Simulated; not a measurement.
**K on Ta(110): change of the work function**

Aim: the work function of Ta(110) at several coverages of K (shortbridge site), and the dipole that each adsorbate carries.

Program: an electronic-structure code. Level of theory: plane-wave DFT, PBE-D3(BJ), built-in PAW, in the first sound run; inputs show where later runs differ. Results are calculated unless marked as measured.

## 1. The starting structure

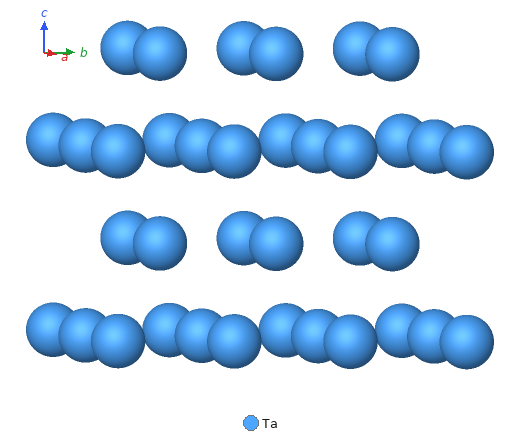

The starting structure, seen from the side, with the c axis up (tantalum blue). 2×3×1 cells are drawn. Some periodic images of atoms are drawn too.

The cell holds 4 atoms: 4 Ta. Cell: a = 2.867 Å, b = 2.867 Å, c = 25.022 Å, α = 90.0°, β = 90.0°, γ = 70.5°. Vacuum lies along c.

## 2. The clean slab

The bare slab comes first, as the zero from which every change is counted. The two lowest layers are held at bulk places and the upper ones relax. The dipole correction removes the false field that a one-sided slab makes across the periodic vacuum, so each face gets a flat vacuum level of its own.

input.yaml reads:

```yaml
crystal:
  lattice:
    - [2.3405234457, -1.655, 0.0]
    - [2.3405234457, 1.655, 0.0]
    - [0.0, 0.0, 25.0215703372]
  atoms:
    - { symbol: Ta, position: [0.0, 0.0, 0.3596896549] }
    - { symbol: Ta, position: [0.5, 0.5, 0.453229885] }
    - { symbol: Ta, position: [0.0, 0.0, 0.546770115] }
    - { symbol: Ta, position: [0.5, 0.5, 0.6403103451] }
kpoints:
  mp_grid: { grid: [11, 11, 1] }
hamiltonian:
  xc: pbe
  dispersion: d3bj
scf:
  occupations: { method: fermi_dirac, width: 0.1 }
  convergence: { dr2_threshold: 1.0e-08 }
efield:
  axis: 3
  dipole_correction: true
  ramp_position: 0.97
  ramp_width: 0.06
relax:
  f_tol: 0.02
  max_steps: 60
  constraints: [{ sites: [0, 1] }]
output:
  write_potential: true
  write_density: true
  volumetric_format: npy
```

The run is started by

```
$ dft run input.yaml --threads 4 --pin off --max-ram 6144MiB --backend cpu --events-out ev --progress --plain --runs-dir out
```

Numbers of over 12 decimals in the logs are rounded to 6 here.

The log of the run:

```text
Engine: dft, aarch64-unknown-linux-gnu
Pseudopotentials: kind: paw
Pseudopotential: Ta, paw, valence charge 13, recommended cutoff 420 eV (normal), Ta.paw
Functional definition: PBE
  parameter kappa = 0.804
  parameter beta = 0.066725
  exchange = pbe_x(kappa = kappa, mu = beta*pi^2/3)
  correlation = pbe_c(beta = beta)
Crystal: 4 atoms, lattice volume = 193.845 Å³
Basis set: ecut = 420 eV, 3793 PW (Γ), exchange–correlation on 40×40×360 points (8 copies of the dense FFT grid, shifted against one another)
Bands: 32, of which v1, the nominal top of the filled ones, is band 26 counted from 1 (25 counted from 0)
Symmetry: 4 space group operations
k-points: 36 of 121
Non-local potential: Ta, projectors of the file, l = 0: 3, l = 1: 2, l = 2: 2, l = 3: 1
PAW form: soft (Blöchl's): semilocal exchange-correlation on the pseudo side does not see the compensation charge
PAW one-centre angular grid: Ta, 590 points (default); XC on 64 Gauss nodes
Initial density: superposition of atomic densities (neutral atoms: chi_scale 0, normalization atom), corrected by the library's trained network
Initial wavefunctions: pseudopotential atomic-orbital guess
Functional: x = pbe(κ = 0.804, μ = 0.219515), c = pbe(β = 0.066725)
SCF iter   1: F=—  HF=-39728.703742 eV  |F-HF|=—  |Δ(HF+E_count)|=         —  Δρ=5.74e-3  dr2=1.29e0  ethr=1.77e-3  p=0.000 e·Å  D=2.87e-15 V/Å  ΔV_dip=-0.00 eV  dr2_dipole=4.39e-7  V_vac-E_F(+/−)=4.99/4.99 eV  ⟨swp⟩=7.2  Hψ=5576  notcnv=0
efield: sawtooth ramp at fractional position 0.9700 (set: `efield.ramp_position`, or a place that a band, a saddle search or an elastic batch's reference lends), width 0.0600; the density the first Hamiltonian is built on has a dipole p = 0.000 e·Å; the dipole correction subtracts the counter field D = 2.87e-15 V/Å, which shifts the + side's vacuum level by -0.00 eV against the − side's; the planar-averaged density in the ramp window peaks in size at 1.7e-5 e/Å³
preconditioner: auto → LDOS  [metal: Δε(μ)=0.046 eV  Ē_g=3.857 eV  σ=0.100 eV  W_gap=0.12  n_scr=16 (ndim 8)  ℏωp=11.9 eV  f_vac=0.544  D(μ)=5.13/eV (n_scr^D=16)  β→1.0]
SCF iter   2: F=—  HF=-39728.660831 eV  |F-HF|=—  |Δ(HF+E_count)|=   4.29e-2  Δρ=1.67e-3  dr2=2.11e-2  ethr=1.77e-3  p=0.000 e·Å  D=8.43e-6 V/Å  ΔV_dip=-0.00 eV  dr2_dipole=7.31e-7  V_vac-E_F(+/−)=4.81/4.81 eV  ⟨swp⟩=1.6  Hψ=1466  notcnv=0
SCF iter   3: F=—  HF=-39728.661284 eV  |F-HF|=—  |Δ(HF+E_count)|=   4.53e-4  Δρ=4.43e-4  dr2=2.61e-3  ethr=4.06e-5  p=-0.000 e·Å  D=-7.82e-7 V/Å  ΔV_dip=0.00 eV  dr2_dipole=1.41e-8  V_vac-E_F(+/−)=4.83/4.83 eV  ⟨swp⟩=2.1  Hψ=1567  notcnv=0
SCF iter   4: F=—  HF=-39728.661296 eV  |F-HF|=—  |Δ(HF+E_count)|=   1.19e-5  Δρ=1.28e-4  dr2=3.01e-5  ethr=5.02e-6  p=-0.000 e·Å  D=-7.56e-7 V/Å  ΔV_dip=0.00 eV  dr2_dipole=4.80e-10  V_vac-E_F(+/−)=4.82/4.82 eV  ⟨swp⟩=2.1  Hψ=1523  notcnv=0
SCF iter   5: F=—  HF=-39728.661299 eV  |F-HF|=—  |Δ(HF+E_count)|=   3.08e-6  Δρ=3.69e-5  dr2=2.38e-6  ethr=5.78e-8  p=-0.000 e·Å  D=-7.73e-7 V/Å  ΔV_dip=0.00 eV  dr2_dipole=1.96e-11  V_vac-E_F(+/−)=4.82/4.82 eV  ⟨swp⟩=3.1  Hψ=2302  notcnv=0
SCF iter   6: F=—  HF=-39728.661180 eV  |F-HF|=—  |Δ(HF+E_count)|=   1.19e-4  Δρ=1.37e-5  dr2=8.21e-7  ethr=4.58e-9  p=-0.000 e·Å  D=-2.30e-7 V/Å  ΔV_dip=0.00 eV  dr2_dipole=2.75e-12  V_vac-E_F(+/−)=4.82/4.82 eV  ⟨swp⟩=2.4  Hψ=2082  notcnv=0
SCF iter   7: F=—  HF=-39728.661180 eV  |F-HF|=—  |Δ(HF+E_count)|=   1.32e-7  Δρ=3.01e-6  dr2=2.00e-8  ethr=1.58e-9  p=-0.000 e·Å  D=-1.70e-7 V/Å  ΔV_dip=0.00 eV  dr2_dipole=8.98e-13  V_vac-E_F(+/−)=4.82/4.82 eV  ⟨swp⟩=2.3  Hψ=1940  notcnv=0
SCF iter   8: F=-39728.661180 eV  HF=-39728.661180 eV  |F-HF|=6.36e-9  |Δ(HF+E_count)|=   5.46e-8  Δρ=8.65e-7  dr2=2.50e-9  ethr=1.92e-11  p=-0.000 e·Å  D=-6.89e-8 V/Å  ΔV_dip=0.00 eV  dr2_dipole=8.68e-14  V_vac-E_F(+/−)=4.82/4.82 eV  ⟨swp⟩=10.8  Hψ=8617  notcnv=0
SCF 1 converged in 8 iterations: F = -39728.661180 eV  dr2 = 2.50e-9
  greatest PAW one-centre occupation: 0.999 electrons in one spin orbital (limit 2), on the Ta atom at site 3 (counted from 0), in its partial waves of l = 0
relax step   1: F+E_penalty+E_count = -39728.66117981 eV  Δ(F+E_penalty+E_count) = +0.000e0 eV  max|allowed force component| = 5.566e-1 eV/Å  Δτ_max = 0.0000 Å  (8 SCF iters, accepted)
Initial density: handed on by an earlier stage of this run
Initial wavefunctions: those handed on with the density
iter 1 solved again at ethr=2.87e-3 eV; its pass at ethr=3.10e-3 eV (dr2=1.49e0 eV) is discarded
SCF iter   1: F=—  HF=-39728.772473 eV  |F-HF|=—  |Δ(HF+E_count)|=         —  Δρ=9.92e-3  dr2=1.25e0  ethr=2.87e-3  p=0.000 e·Å  D=6.92e-7 V/Å  ΔV_dip=-0.00 eV  dr2_dipole=3.82e-2  V_vac-E_F(+/−)=4.85/4.85 eV  ⟨swp⟩=1.0  Hψ=4652  notcnv=0
efield: sawtooth ramp at fractional position 0.9700 (set: `efield.ramp_position`, or a place that a band, a saddle search or an elastic batch's reference lends), width 0.0600; the density the first Hamiltonian is built on has a dipole p = 0.000 e·Å; the dipole correction subtracts the counter field D = 6.92e-7 V/Å, which shifts the + side's vacuum level by -0.00 eV against the − side's; the planar-averaged density in the ramp window peaks in size at 8.3e-6 e/Å³
preconditioner: auto → LDOS  [metal: Δε(μ)=0.017 eV  Ē_g=3.962 eV  σ=0.100 eV  W_gap=0.04  n_scr=16 (ndim 8)  ℏωp=11.9 eV  f_vac=0.554  D(μ)=4.69/eV (n_scr^D=16)  β→1.0]
SCF iter   2: F=—  HF=-39728.709717 eV  |F-HF|=—  |Δ(HF+E_count)|=   6.28e-2  Δρ=5.43e-3  dr2=2.94e-1  ethr=2.40e-3  p=0.014 e·Å  D=1.30e-2 V/Å  ΔV_dip=-0.32 eV  dr2_dipole=2.03e-4  V_vac-E_F(+/−)=4.49/4.81 eV  ⟨swp⟩=2.9  Hψ=1799  notcnv=0
SCF iter   3: F=—  HF=-39728.682685 eV  |F-HF|=—  |Δ(HF+E_count)|=   2.70e-2  Δρ=1.76e-3  dr2=3.02e-2  ethr=5.66e-4  p=0.006 e·Å  D=5.49e-3 V/Å  ΔV_dip=-0.14 eV  dr2_dipole=1.67e-3  V_vac-E_F(+/−)=4.69/4.83 eV  ⟨swp⟩=2.9  Hψ=2149  notcnv=0
SCF iter   4: F=—  HF=-39728.678663 eV  |F-HF|=—  |Δ(HF+E_count)|=   4.02e-3  Δρ=3.86e-4  dr2=6.24e-4  ethr=5.81e-5  p=0.006 e·Å  D=5.95e-3 V/Å  ΔV_dip=-0.15 eV  dr2_dipole=1.76e-6  V_vac-E_F(+/−)=4.68/4.83 eV  ⟨swp⟩=2.7  Hψ=1995  notcnv=0
SCF iter   5: F=—  HF=-39728.678814 eV  |F-HF|=—  |Δ(HF+E_count)|=   1.51e-4  Δρ=1.25e-4  dr2=4.95e-5  ethr=1.20e-6  p=0.006 e·Å  D=5.73e-3 V/Å  ΔV_dip=-0.14 eV  dr2_dipole=1.33e-6  V_vac-E_F(+/−)=4.68/4.82 eV  ⟨swp⟩=2.2  Hψ=1637  notcnv=0
SCF iter   6: F=—  HF=-39728.678822 eV  |F-HF|=—  |Δ(HF+E_count)|=   8.31e-6  Δρ=3.75e-5  dr2=1.55e-5  ethr=9.53e-8  p=0.006 e·Å  D=5.44e-3 V/Å  ΔV_dip=-0.14 eV  dr2_dipole=4.09e-6  V_vac-E_F(+/−)=4.69/4.82 eV  ⟨swp⟩=2.7  Hψ=2062  notcnv=0
[...]
preconditioner: auto → LDOS  [metal: Δε(μ)=0.042 eV  Ē_g=3.880 eV  σ=0.100 eV  W_gap=0.10  n_scr=16 (ndim 8)  ℏωp=11.9 eV  f_vac=0.553  D(μ)=5.15/eV (n_scr^D=16)  β→1.0]
SCF iter   2: F=—  HF=-39728.701981 eV  |F-HF|=—  |Δ(HF+E_count)|=   8.81e-3  Δρ=2.21e-3  dr2=2.92e-2  ethr=3.79e-4  p=0.002 e·Å  D=1.59e-3 V/Å  ΔV_dip=-0.04 eV  dr2_dipole=1.09e-3  V_vac-E_F(+/−)=4.79/4.83 eV  ⟨swp⟩=2.0  Hψ=2009  notcnv=0
SCF iter   3: F=—  HF=-39728.698267 eV  |F-HF|=—  |Δ(HF+E_count)|=   3.71e-3  Δρ=7.14e-4  dr2=4.29e-3  ethr=5.62e-5  p=0.004 e·Å  D=3.49e-3 V/Å  ΔV_dip=-0.09 eV  dr2_dipole=4.19e-5  V_vac-E_F(+/−)=4.74/4.83 eV  ⟨swp⟩=2.4  Hψ=2092  notcnv=0
SCF iter   4: F=—  HF=-39728.697521 eV  |F-HF|=—  |Δ(HF+E_count)|=   7.46e-4  Δρ=1.78e-4  dr2=1.57e-4  ethr=8.24e-6  p=0.003 e·Å  D=2.94e-3 V/Å  ΔV_dip=-0.07 eV  dr2_dipole=1.19e-5  V_vac-E_F(+/−)=4.75/4.83 eV  ⟨swp⟩=2.8  Hψ=1945  notcnv=0
SCF iter   5: F=—  HF=-39728.697534 eV  |F-HF|=—  |Δ(HF+E_count)|=   1.34e-5  Δρ=4.67e-5  dr2=1.14e-5  ethr=3.01e-7  p=0.003 e·Å  D=2.70e-3 V/Å  ΔV_dip=-0.07 eV  dr2_dipole=4.41e-9  V_vac-E_F(+/−)=4.76/4.83 eV  ⟨swp⟩=2.1  Hψ=1782  notcnv=0
SCF iter   6: F=—  HF=-39728.697531 eV  |F-HF|=—  |Δ(HF+E_count)|=   3.12e-6  Δρ=1.45e-5  dr2=8.41e-7  ethr=2.18e-8  p=0.003 e·Å  D=2.69e-3 V/Å  ΔV_dip=-0.07 eV  dr2_dipole=8.98e-8  V_vac-E_F(+/−)=4.76/4.83 eV  ⟨swp⟩=2.3  Hψ=1881  notcnv=0
SCF iter   7: F=—  HF=-39728.697408 eV  |F-HF|=—  |Δ(HF+E_count)|=   1.23e-4  Δρ=4.78e-6  dr2=8.41e-8  ethr=1.62e-9  p=0.003 e·Å  D=2.66e-3 V/Å  ΔV_dip=-0.07 eV  dr2_dipole=3.27e-9  V_vac-E_F(+/−)=4.76/4.83 eV  ⟨swp⟩=2.7  Hψ=2081  notcnv=0
SCF iter   8: F=-39728.697408 eV  HF=-39728.697408 eV  |F-HF|=1.17e-8  |Δ(HF+E_count)|=   2.38e-8  Δρ=1.46e-6  dr2=6.00e-9  ethr=1.92e-11  p=0.003 e·Å  D=2.67e-3 V/Å  ΔV_dip=-0.07 eV  dr2_dipole=8.96e-11  V_vac-E_F(+/−)=4.76/4.83 eV  ⟨swp⟩=11.1  Hψ=8978  notcnv=0
SCF 3 converged in 8 iterations: F = -39728.697408 eV  dr2 = 6.00e-9
relax step   3: F+E_penalty+E_count = -39728.69740822 eV  Δ(F+E_penalty+E_count) = -1.870e-2 eV  max|allowed force component| = 9.193e-2 eV/Å  Δτ_max = 0.0407 Å  (8 SCF iters, accepted)
[...]
relax step   4: F+E_penalty+E_count = -39728.69758430 eV  Δ(F+E_penalty+E_count) = -1.761e-4 eV  max|allowed force component| = 4.419e-2 eV/Å  Δτ_max = 0.0275 Å  (8 SCF iters, accepted)
SCF iter   1: F=—  HF=-39728.698835 eV  |F-HF|=—  |Δ(HF+E_count)|=         —  Δρ=1.04e-3  dr2=2.80e-2  ethr=5.61e-4  p=0.003 e·Å  D=2.65e-3 V/Å  ΔV_dip=-0.07 eV  dr2_dipole=5.07e-3  V_vac-E_F(+/−)=4.76/4.83 eV  ⟨swp⟩=2.1  Hψ=1900  notcnv=0
efield: sawtooth ramp at fractional position 0.9700 (set: `efield.ramp_position`, or a place that a band, a saddle search or an elastic batch's reference lends), width 0.0600; the density the first Hamiltonian is built on has a dipole p = 0.003 e·Å; the dipole correction subtracts the counter field D = 2.65e-3 V/Å, which shifts the + side's vacuum level by -0.07 eV against the − side's; the planar-averaged density in the ramp window peaks in size at 6.4e-6 e/Å³
preconditioner: auto → LDOS  [metal: Δε(μ)=0.046 eV  Ē_g=3.885 eV  σ=0.100 eV  W_gap=0.11  n_scr=16 (ndim 8)  ℏωp=11.9 eV  f_vac=0.551  D(μ)=5.11/eV (n_scr^D=16)  β→1.0]
SCF iter   2: F=—  HF=-39728.698249 eV  |F-HF|=—  |Δ(HF+E_count)|=   5.86e-4  Δρ=2.62e-4  dr2=4.83e-4  ethr=5.39e-5  p=0.003 e·Å  D=3.25e-3 V/Å  ΔV_dip=-0.08 eV  dr2_dipole=2.38e-9  V_vac-E_F(+/−)=4.74/4.82 eV  ⟨swp⟩=1.0  Hψ=1440  notcnv=0
SCF iter   3: F=—  HF=-39728.698194 eV  |F-HF|=—  |Δ(HF+E_count)|=   5.49e-5  Δρ=1.32e-4  dr2=2.07e-4  ethr=9.30e-7  p=0.003 e·Å  D=2.76e-3 V/Å  ΔV_dip=-0.07 eV  dr2_dipole=2.91e-5  V_vac-E_F(+/−)=4.76/4.82 eV  ⟨swp⟩=2.8  Hψ=2124  notcnv=0
SCF iter   4: F=—  HF=-39728.698185 eV  |F-HF|=—  |Δ(HF+E_count)|=   8.58e-6  Δρ=4.91e-5  dr2=3.78e-5  ethr=3.99e-7  p=0.003 e·Å  D=2.80e-3 V/Å  ΔV_dip=-0.07 eV  dr2_dipole=2.97e-6  V_vac-E_F(+/−)=4.76/4.83 eV  ⟨swp⟩=1.8  Hψ=1442  notcnv=0
SCF iter   5: F=—  HF=-39728.698175 eV  |F-HF|=—  |Δ(HF+E_count)|=   9.94e-6  Δρ=1.19e-5  dr2=2.26e-6  ethr=7.27e-8  p=0.003 e·Å  D=2.78e-3 V/Å  ΔV_dip=-0.07 eV  dr2_dipole=4.67e-7  V_vac-E_F(+/−)=4.76/4.83 eV  ⟨swp⟩=1.3  Hψ=1254  notcnv=0
SCF iter   6: F=—  HF=-39728.698054 eV  |F-HF|=—  |Δ(HF+E_count)|=   1.21e-4  Δρ=2.41e-6  dr2=5.53e-8  ethr=4.35e-9  p=0.003 e·Å  D=2.76e-3 V/Å  ΔV_dip=-0.07 eV  dr2_dipole=2.29e-9  V_vac-E_F(+/−)=4.76/4.83 eV  ⟨swp⟩=2.2  Hψ=1669  notcnv=0
SCF iter   7: F=-39728.698054 eV  HF=-39728.698054 eV  |F-HF|=2.84e-9  |Δ(HF+E_count)|=   1.64e-8  Δρ=8.38e-7  dr2=2.98e-9  ethr=1.92e-11  p=0.003 e·Å  D=2.75e-3 V/Å  ΔV_dip=-0.07 eV  dr2_dipole=4.84e-11  V_vac-E_F(+/−)=4.76/4.83 eV  ⟨swp⟩=11.1  Hψ=9107  notcnv=0
SCF 5 converged in 7 iterations: F = -39728.698054 eV  dr2 = 2.98e-9
relax step   5: F+E_penalty+E_count = -39728.69805434 eV  Δ(F+E_penalty+E_count) = -4.700e-4 eV  max|allowed force component| = 1.565e-3 eV/Å  Δτ_max = 0.0148 Å  (7 SCF iters, accepted)
NSCF: frozen V_eff on 36 k-points
the band table was solved once a step of the walk had ended and its energy, with any forces and stress, was formed, with the checks that follow a solve (5942 applications of the Hamiltonian). They found nothing against the state; the energy, forces and stress were not computed again (output.eigenvalues in the input reference)
SCF converged after 7 iterations
Free energy (F): -39728.698054 eV
Harris-Foulkes:  -39728.698054 eV  (|F-HF|=2.84e-9)
Internal energy: -39728.526910 eV  (E = F + TS)
E sigma→0 (E₀):  -39728.612482 eV
Entropy (-TS):   -0.171145 eV (-42.786 meV/atom)
Fermi energy:    4.105969 eV
Dipole field:    D = 0.002755 V/Å  (p = 0.002952 e·Å, saw-weighted, corrected)
Work function:   Φ+ = 4.7565 eV   Φ− = 4.8254 eV
Levels:          The Fermi level and band energies are counted from a zero that moves with the ramp; work functions are not
--- Per-component energies (eV) ---
  E_band       = -1175.884434
  E_kinetic    = 1458.816433
  E_local      = -56101.221494  (includes V_loc(G=0)·N_el)
  E_nonlocal   = 60.011433
  E_hartree    = 27334.641718
  E_xc         = -870.452392
  E_vxc        = -811.668113  (∫ρ·V_xc dr)
  E_paw        = -33586.091685  (= ΣΔE_a)
  E_vpaw       = -451.119195  (= ΣTr[D̂ρ^β])
  E_aug_tail   = 0.000572  (compensation charges beyond the density's cutoff)
  E_efield     = 0.000004  (sawtooth field / dipole correction)
  E_vefield    = 0.006208  (∫n·V_field dr)
  E_ewald      = 21977.678889
  E_disp       = -1.910388  (pairwise vdW)
  E_smearing   = -0.171145  (= −TS)
  E_closure    = 0.000000  (closes the sum)
  Σ components = -39728.698054   (vs F -39728.698054, Δ=0.00e0)
--- Forces (eV/Å), atoms counted from 1 ---
  atom   1  Ta     0.00000000     0.00000000     0.55980910
  atom   2  Ta     0.00000000     0.00000000    -0.55869252
  atom   3  Ta     0.00000000     0.00000000     0.00042759
  atom   4  Ta     0.00000000     0.00000000    -0.00156468
  max |Σ_I F_I| component: 2.05e-5 eV/Å
--- Band table (eV; the first three rows and the last of 36) ---
  k-point 0: bands = [... 22 lower, 3.5967, 3.7864, 3.9038, 4.4707, 4.5590, 4.7248, 5.0330, 5.4187, ... 2 higher]
  k-point 1: bands = [... 22 lower, 3.5012, 3.7607, 3.8939, 4.2123, 4.4701, 4.8023, 5.0498, 5.1679, ... 2 higher]
  k-point 2: bands = [... 22 lower, 3.3219, 3.5721, 3.7213, 3.8586, 4.0774, 4.3273, 5.3683, 5.5137, ... 2 higher]
  k-point 35: bands = [... 22 lower, 2.7355, 3.3353, 3.9133, 5.4500, 5.6014, 6.2736, 6.5911, 6.8545, ... 2 higher]
--- Relaxed structure (5 steps of the walk, 5 accepted, 0 SCFs on fresh bases) ---
  F+E_penalty+E_count = -39728.69805434 eV   max|allowed force component| = 1.565e-3 eV/Å
  atoms:
    - { symbol: Ta, position: [0.0, 0.0, 0.3596896549] }
    - { symbol: Ta, position: [0.5, 0.5, 0.453230] }
    - { symbol: Ta, position: [0.0, 0.0, 0.545504] }
    - { symbol: Ta, position: [0.5, 0.5, 0.634660] }
```

Wall time 40 s (4 threads of Arm Neoverse N1, shared host); peak memory 0.59 GiB.

Relaxation path:

| step | energy less that of the first step (eV) | largest force component (eV/Å) |
| --- | --- | --- |
| 1 | 0.0000 | 0.5566 |
| 2 | -0.0175 | 0.5943 |
| 3 | -0.0362 | 0.0919 |
| 4 | -0.0364 | 0.0442 |
| 5 | -0.0369 | 0.0016 |

Forces are held to the 4 operations that the run works with; a distortion that breaks them can't arise in this run.

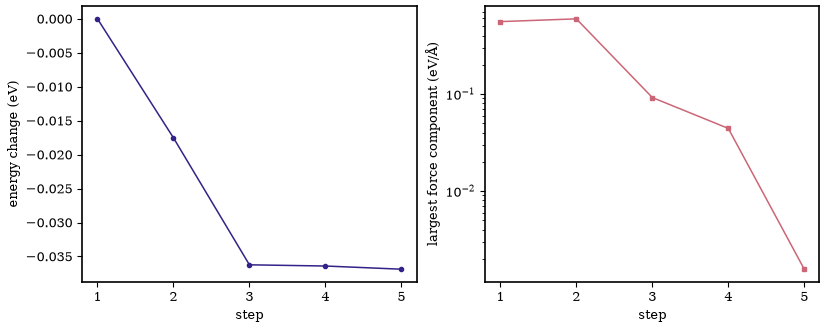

Energy and largest force along the relaxation.

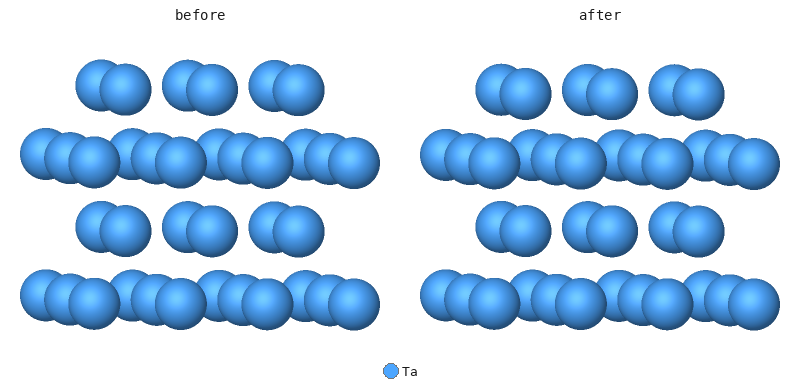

The structure before and after the relaxation, drawn at the same scale.

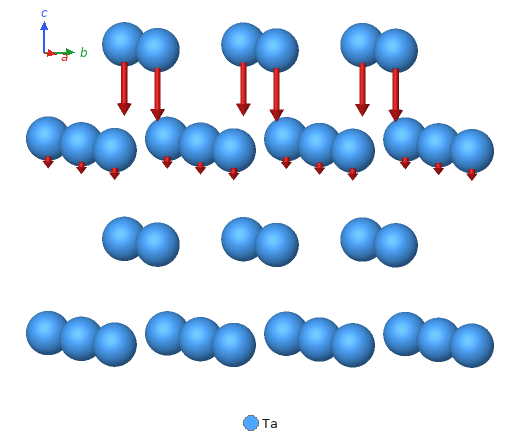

Displacements in the relaxation, exaggerated; the longest in the cell stands for 0.14 Å. 2×3×1 cells are drawn. Some periodic images of atoms are drawn too.

The atoms that moved most (Å):

| atom | dx | dy | dz | length |
| --- | --- | --- | --- | --- |
| Ta4 | 0.000 | 0.000 | -0.141 | 0.141 |
| Ta3 | 0.000 | 0.000 | -0.032 | 0.032 |

Numbers from this step:

| Item | Value |
| --- | --- |
| energy at zero smearing | -39728.6125 eV |
| work function, upper face | 4.756 eV |
| work function, lower face | 4.825 eV |
| dipole along the normal | 0.002952 e·Å |
| step between the vacuum levels | -0.06894 eV |

Running mean over 2.341 Å of the planar mean; the ramp of the sawtooth is left out. Electron's electrostatic potential energy less the Fermi level against z:

| z (Å) | electron's electrostatic potential energy less the Fermi level (eV) |
| --- | --- |
| 4 | 4.82 |
| 6 | 4.63 |
| 8 | -5.20 |
| 10 | -10.0 |
| 12 | -10.2 |
| 14 | -10.4 |
| 16 | -10.1 |
| 18 | 3.34 |
| 20 | 4.74 |

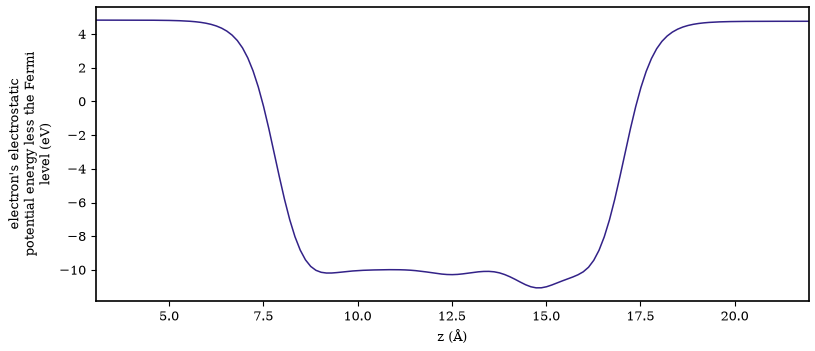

Electron's electrostatic potential energy less the Fermi level, plotted against z.

The relaxation took 5 steps and lowered the energy by 0.037 eV; the largest force on the free atoms ends at 0.0016 eV/Å.

The work function of the upper face is 4.76 eV.

(Continued in part 2 of 5.)

[Logs are printed without paths, hosts, clocks, repeated set-up lines and the standing remarks that a program may print on its own settings, such as how far it seeks lower states.]

[Hosts, paths, dates, database ids (printed as entryN), source tags and the programs' standing remarks are cut or masked in the printed files.]

[Maps of the electrostatic potential energy from the program leave out the sawtooth potential of an applied field or a dipole correction, so their vacuum need not be flat; planar profiles and work functions include it.]
